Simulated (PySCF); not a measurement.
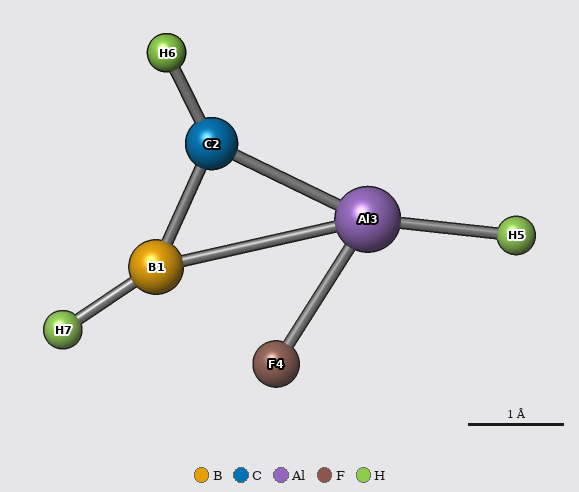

The input geometry (ball-and-stick view, seen on its broad side; atoms are numbered from 1 in the order of the input). Sticks mark near contacts.

**Single-point calculation, with input and output: CH3AlBF**

System: CH3AlBF.
Method: RKS PBE-D4/def2-TZVPP, density fitting (PySCF 2.14.0).

The geometry comes from this level: PBE0-D4/def2-TZVP.

**Input**
```python
import json, numpy as np
from pyscf import gto, scf, dft, mp, cc
EV, BOHR = 27.211386245988, 0.529177210903
mol = gto.M(atom="""
B 0.669082 -0.767819 -0.014919
C 0.502006 0.495919 0.640771
Al -1.043692 0.711790 -0.318509
F -0.617982 -0.908909 -1.008546
H -2.370473 1.358380 -0.860537
H 1.123678 0.979587 1.375014
H 1.318577 -1.749133 -0.158081
""", basis="def2-tzvpp", charge=0, spin=0, max_memory=4335, verbose=0)
def mean_field(mol, dm=None):
    mf = dft.RKS(mol, xc="pbe").density_fit()
    mf.conv_tol = 1e-9; mf.grids.level = 4
    mf.kernel(dm0=dm)
    if not mf.converged: mf = mf.newton().run(mf.mo_coeff, mf.mo_occ)
    assert mf.converged
    return mf
def d4(mol):
    from pyscf.dispersion.dftd4 import DFTD4Dispersion
    real = gto.M(atom=[(mol.atom_pure_symbol(i), mol.atom_coord(i)) for i in range(7)], unit='B', charge=mol.charge, spin=None, basis='def2-svp', verbose=0)
    r = DFTD4Dispersion(real, xc="pbe", atm=True).get_dispersion(grad=True); return r["energy"], r["gradient"]
def energy_and_gradient(mol, dm=None):
    mf = mean_field(mol, dm); e, g = d4(mol)
    return mf, (mf.e_tot + e) * EV, (mf.nuc_grad_method().kernel()[:7] + g) * EV / BOHR
out = {}
mf = mean_field(mol); e = d4(mol)[0]
out.update(energy=(mf.e_tot + e) * EV, converged=True, dispersion=e * EV)
out['s2'] = mf.spin_square()[0]; out['nelec'] = mol.nelec
print(f"Total energy {out['energy']:.6f} eV, <S^2> {out['s2']:.4f}")
json.dump(out, open("out.json", "w"), default=float)
```

Run on 2 threads of Arm Neoverse V1, 23 GiB of memory available, shared host.

Launched with:
```bash
OMP_NUM_THREADS=2 python run.py
```

**What the program printed**
```
Total energy -11069.453712 eV, <S^2> 0.0000
```

**Summary**

| quantity | value |
| --- | --- |
| outcome | converged |
| total energy | −11069.4537 eV |
| dispersion energy | −0.1181 eV |
| wall time | 17 s (CPU time 31 s) |
| peak memory | 0.61 GiB |
